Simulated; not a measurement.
# Where the states of glassy 48CaO-52Al₂O₃ (mol %) lie

Glassy 48CaO-52Al₂O₃ (mol %). The cell has 117 atoms. It was melted and quenched with a classical force field, then relaxed with the functional used here. Calculated with the PBE functional (a plane-wave cutoff of 420 eV and the Γ point alone). The curves show what each element contributes.

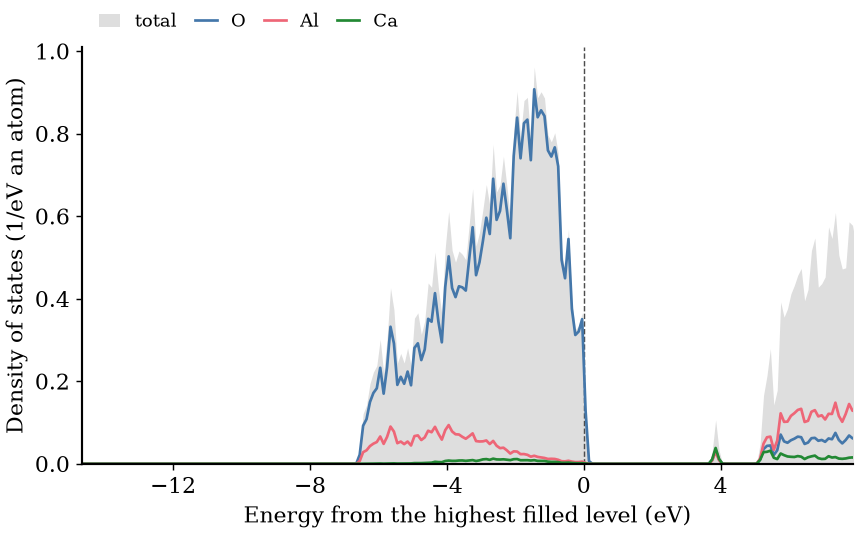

Filled and empty levels are 3.9 eV apart. Only the Γ point was run; other k-points may narrow this a little. The uppermost 1.5 eV of filled states are almost all O p. Above the gap the curves fall short of the total, since atomic orbitals describe the empty states only in part. The lone peak at 3.9 eV is a single level: the Γ point catches only the bottom of that band, and more k-points would fill the empty stretch above it. Gaps from PBE are as a rule too small. Another cell of the same composition would give somewhat different levels, above all at the edges of the gap, where single levels can stand apart from the rest.

Run time: 28 s on 4 threads of Arm Neoverse V1, shared host (SCF and DOS, PBE, Ca16Al34O67, 117 atoms, k-mesh 1×1×1, cutoff 420 eV).
